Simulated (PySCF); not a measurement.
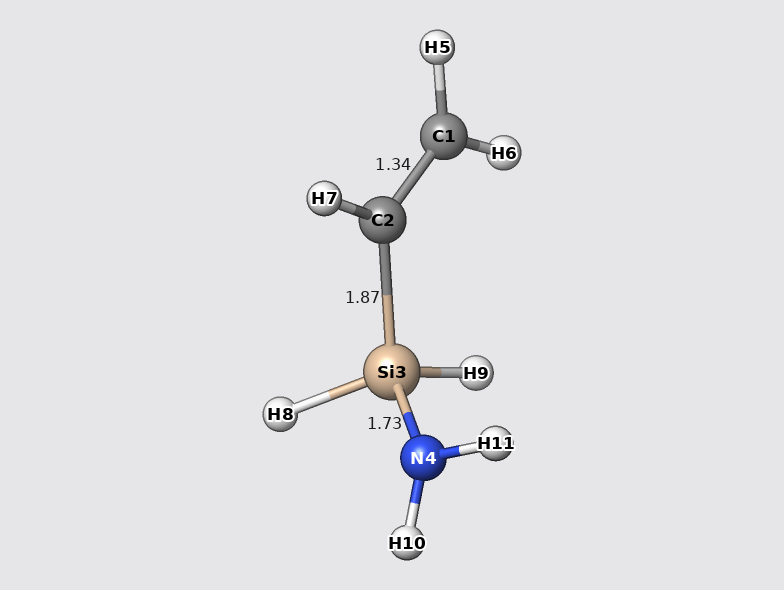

The numbers beside the sticks are distances in Å. Sticks don't show bond order. Computed geometry: PBE0-D3(BJ)/def2-SVP optimisation. No frequency run is at hand to confirm it as a minimum.

**Assign a bond order to each marked bond.**

C1–C2 double; C2–Si3 single; Si3–N4 single.

**Give the structure as SMILES.**

C=C[SiH2]N

Cost: the PBE0-D3(BJ)/def2-SVP geometry optimisation behind this (11 atoms in its input) needed 21 s on one thread (processor not recorded).
